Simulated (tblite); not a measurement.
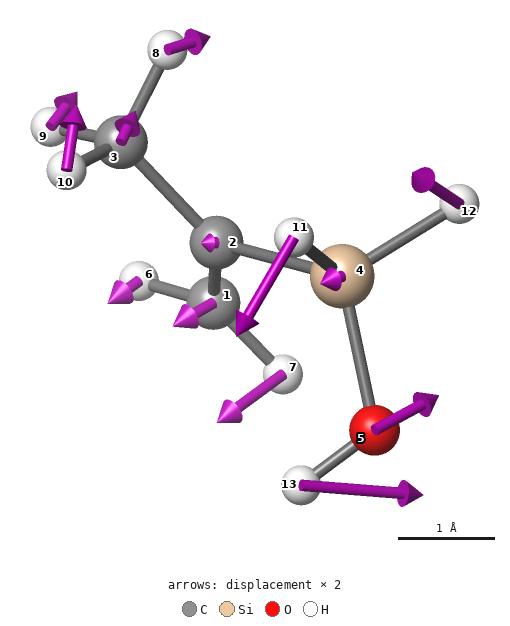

This is a relaxation of C₃H₈OSi. The starting structure is drawn; purple arrows show the displacements, magnified 2 times. The two geometries are superimposed by the best rigid fit.

A ball-and-stick model, seen from a free direction.

Computed with tblite, GFN2-xTB geometry optimisation, gas phase. 

> Atoms of which element are displaced furthest, and by how much?

Hydrogen: up to 0.72 Å, against 0.46 Å for oxygen.

> What did the optimiser do to the structure, and how much energy did it gain?

After 86 geometry steps the energy has fallen by 0.123 eV. The largest move after the best rigid fit is that of H13, 0.72 Å. By element the largest moves are H 0.72 Å, O 0.46 Å, C 0.29 Å, Si 0.16 Å. Near-neighbour distances that change, for instance: Si4–O5 1.649 → 1.626 Å, Si4–H11 1.492 → 1.469 Å, C2–Si4 1.870 → 1.892 Å, C1–H6 1.101 → 1.081 Å. Bond angles that change, for instance: O5–Si4–H12 109.8° → 101.4°, Si4–O5–H13 114.5° → 121.6°, H11–Si4–H12 109.3° → 112.7°. Among other motions, groups turn about C2–Si4 by about 30°. Cost: 1.1 s on 1 thread of Intel(R) Xeon(R) Processor @ 2.50GHz (shared host).
